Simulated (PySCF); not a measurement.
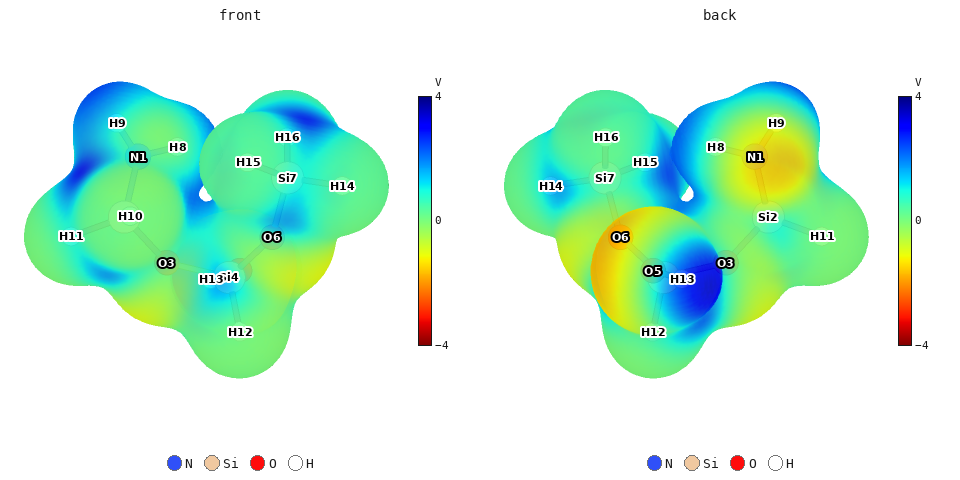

Figure. H9NO3Si3. The molecular electrostatic potential painted on the density surface at 0.004 e/bohr³, seen from the front and from behind; red is negative and blue positive.

Geometry: GFN2-xTB.

Computed with PySCF 2.14.0, PBE0/pcSseg-1, SCF density, gas phase, non-relativistic.

```xyz
16

N    -1.8790    1.0781   -0.3016
Si   -1.9149   -0.4594    0.4698
O    -0.7013   -1.3491   -0.1369
Si    0.8590   -1.4107   -0.5408
O     1.0432   -1.1549   -2.1294
O     1.7260   -0.2691    0.2003
Si    1.8422    1.2150    0.8250
H    -0.9814    1.4942   -0.4950
H    -2.5415    1.7866   -0.0343
H    -1.7508   -0.4522    1.9285
H    -3.1177   -1.1566    0.0242
H     1.3730   -2.6833   -0.0837
H     0.3791   -1.4704   -2.7353
H     3.2031    1.2516    1.3506
H     0.8307    1.3749    1.8742
H     1.6227    2.2143   -0.2269
```

> Describe the electrostatic potential map.

The most negative region (about −1.7 V) lies over O5, the most positive (about +3.2 V) over H13. O5 is a likely acceptor of a hydrogen bond.

> What dipole moment does the calculation give?

Its dipole moment is 1.99 D.

Cost: the PBE0/pcSseg-1 NMR shielding run behind this (16 atoms in its input) needed 64 s of wall time on one thread of Arm Neoverse N1, with a peak memory of 0.84 GiB. The host was shared with other jobs.
